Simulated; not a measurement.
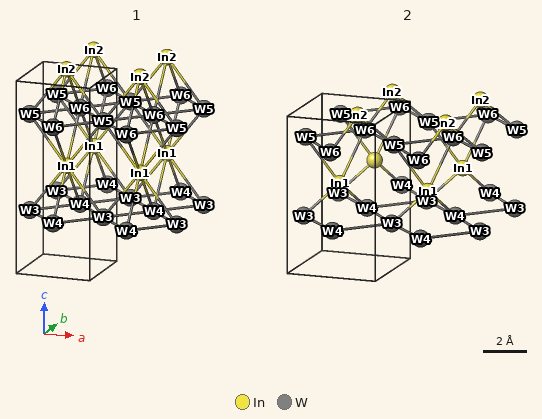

Two geometries of solid InW2 (built on the random type) (coarse preliminary run), drawn at one scale. One is the start of a relaxation, the other its converged end. The picture is a ball-and-stick view of the cell of the calculation, repeated 2 × 2 × 1 with one cell outlined, seen slightly off an axis.

Computed with DFT PBE, scalar-relativistic, plane waves, PAW. (plane-wave cutoff 420 eV; k-point mesh 4 × 4 × 2; occupations gaussian; smearing width 0.1 eV; no spin polarisation; cell and atoms relaxed; force threshold 0.04 eV/Å; at most 70 steps)

> Which one is relaxed?

Structure 1 is the relaxed one. Case: random cell with space group Cmc2_1 (No. 36). The energy falls by 12.289 eV per cell of the calculation in 9 accepted moves (12 points after the start). Largest force component: 9.9 eV/Å at the start, 0.00089 eV/Å at the end. Pressure: 6.54 GPa at the start and −0.04 GPa at the end. The line search rejected the trial step at point 7 of the run. The SCF was repeated twice at an unchanged geometry on a basis and grid sized afresh for the cell, which shifted the energy by 35.0 meV per cell of the calculation at most. The largest moves relative to the cell, 0.92 Å, are those of In1 and In2. In2 goes roughly along [−3 3 1]. By element the largest moves are In 0.92 Å, W 0.17 Å. The drawn cell changes as follows: a = b 4.351 → 3.664 Å (−15.8 %), c 7.626 → 9.338 Å (+22.5 %), γ 86.6° → 90.0°; the volume changes by −13.0 %. Some distances before and after: In1–W5 3.764 → 2.968 Å, W3–W4 3.279 → 2.591 Å, In1–W3 2.284 → 2.968 Å, W3–W4 (another image) 3.056 → 2.591 Å. New bonds form: In1–W5 (3.76 → 2.97 Å), In1–W6 (3.76 → 2.97 Å), In2–W3 (3.76 → 2.97 Å), In2–W4 (3.76 → 2.97 Å). Bond angles that change, for instance: W3–In1–W6 153.4° → 128.2°, In1–W3–W4 135.9° → 115.9°, In2–W3–W4 81.0° → 64.1°. The space group (tolerance 0.01 Å) goes from Cmc2_1 (No. 36) to P4/mmm (No. 123).

Limits of the set-up: the k-point mesh is coarse for a cell with partly filled bands.

The PBE cell relaxation behind this (6 atoms in its input) needed 52 s on one thread of Intel Xeon 6975P-C (Granite Rapids), with a peak memory of 0.43 GiB. The command was `dft run input.yaml --threads 1 --pin off --max-ram 2560MiB --backend cpu --events-out ev --progress --plain --runs-dir out`. The host was shared, so the time is rough. The program was a development build.
